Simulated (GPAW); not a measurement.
# Electron transmission: Ge chain with one Se atom in line

The transmission of a Ge chain with one Se atom in line, at zero bias (PBE in GPAW, DZP basis). The grey steps count the channels that the perfect lead has open at each energy, the most that could pass. The atoms stand where they were built, without relaxation. Both spins are treated alike.

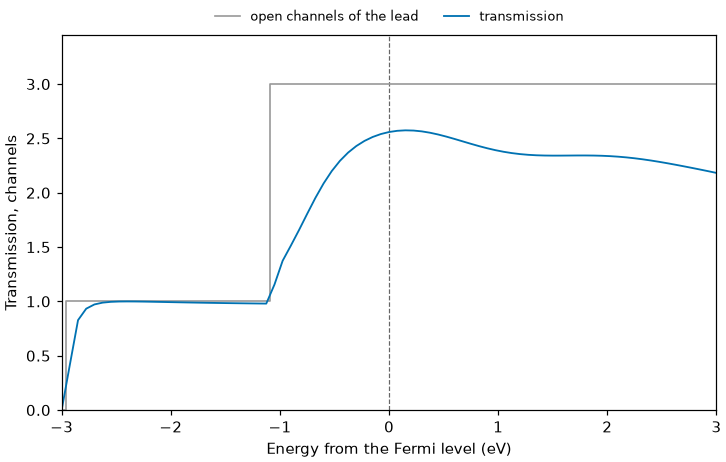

At the Fermi level the lead offers three channels for each spin, of which 2.56 get through. That makes a conductance of 2.56 G₀ (G₀ = 2e²/h). From −2.7 to −1.1 eV over 95 % of what the lead offers passes. The leads are straight, evenly spaced chains, which a free chain of such atoms needn't be.

Unless a measurement is named, the values are calculated.

Measured cost: 46 s on 1 thread of Arm Neoverse N1, shared host (GPAW, transmission, PBE, LCAO, Ge10Se, 11 atoms, k-mesh 1×1×3, basis dzp, transverse mesh 1×1).
